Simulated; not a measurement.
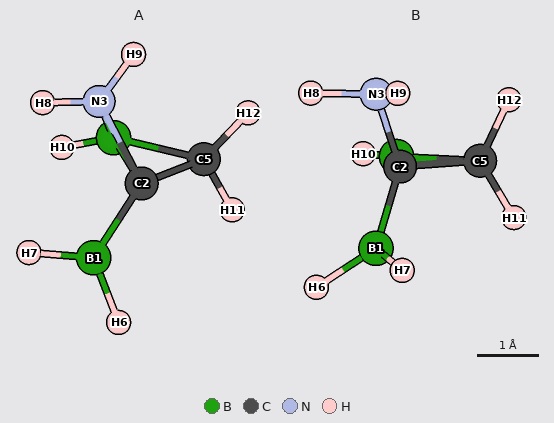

Two geometries of C2H7B2N, drawn at one scale. One is the start of a relaxation, the other its converged end. The picture is a ball-and-stick view, seen from a free direction.

Computed with RKS B3LYP-D4/6-31G*. Set-up: no spin polarisation; force threshold 0.015 eV/Å; at most 40 steps.

> Which geometry has the lower energy?

Structure A is the relaxed one. The run was meant to prepare an end point of a later path (torsion) calculation, from a guessed geometry; whether the relaxed structure still is that end point isn't judged here. After 27 accepted moves (28 points after the start) the energy has fallen by 2.432 eV. The largest force component goes from 5.1 to 0.013 eV/Å. The line search rejected the trial step at point 22 of the run, counted from 0. An H atom moves most after the best rigid fit: 1.68 Å. By element the largest moves are H 1.68 Å, B 0.72 Å, C 0.54 Å, N 0.32 Å. Near-neighbour distances that change, for instance: B–N 2.605 → 1.569 Å, B–C 1.685 → 1.560 Å, C–N 1.438 → 1.520 Å, B–H 1.113 → 1.184 Å. New bonds form: B–N (2.61 → 1.57 Å). Among the angles between lasting bonds that change: N–C–B 113.4° → 59.5°, N–C–C 114.6° → 95.8°, C–B–H 152.3° → 135.7°.

Cost: the B3LYP-D4/6-31G* relaxation behind this (12 atoms in its input) took 3.6 min on one thread of Intel Xeon Platinum 8488C (Sapphire Rapids), with a peak memory of 0.19 GiB. Launch command: `dft run input.yaml --threads 1 --pin off --max-ram 2048MiB --backend cpu --events-out ev --progress --plain --runs-dir out`. The host was shared, and the program was a development build.
